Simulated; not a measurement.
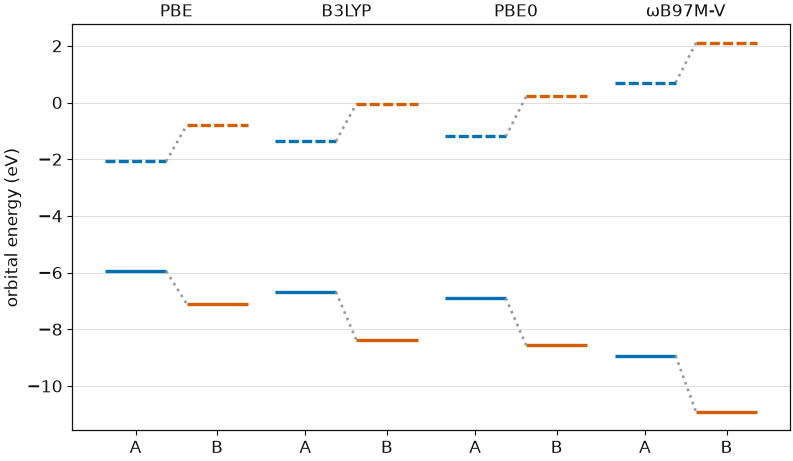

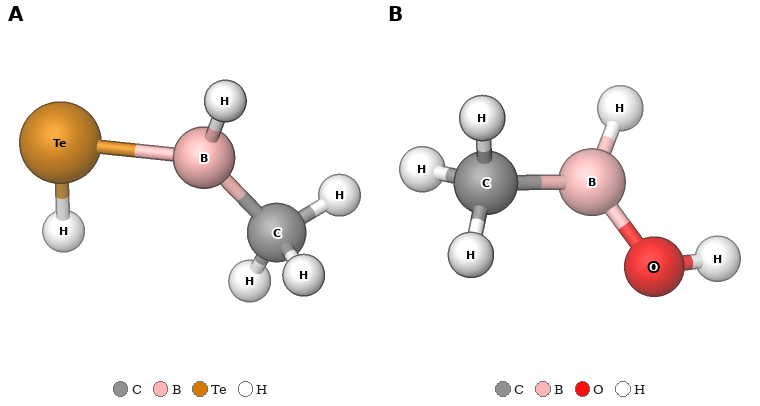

One change: A, CH₅BTe (SMILES CB[TeH]), becomes B, CH₅BO (SMILES CBO). TeH on B is replaced by OH. HOMO (solid) and LUMO (dashed) computed in def2-TZVPP at PBE0-D4/def2-TZVP geometries, both minima by their frequencies, gas phase. Empty levels above zero depend strongly on the basis.

Q: What does the change do to HOMO and LUMO?

A: PBE: the HOMO falls by 1.14 eV, the LUMO rises by 1.27 eV, and the separation goes from 3.87 to 6.29 eV. B3LYP: the HOMO falls by 1.70 eV, the LUMO rises by 1.32 eV, and the separation goes from 5.32 to 8.33 eV. PBE0: the HOMO falls by 1.67 eV, the LUMO rises by 1.41 eV, and the separation goes from 5.70 to 8.78 eV. ωB97M-V: the HOMO falls by 1.98 eV, the LUMO rises by 1.40 eV, and the separation goes from 9.64 to 13.02 eV.

Q: Do the functionals agree on the effect?

A: They agree on the direction for both levels; the HOMO shift lies between −1.98 and −1.14 eV and the LUMO shift between 1.27 and 1.41 eV, while the separations themselves differ by up to 6.7 eV between functionals.

Known limits of this run: core potentials past krypton; spin-orbit coupling is left out, and with Te it can shift these values.
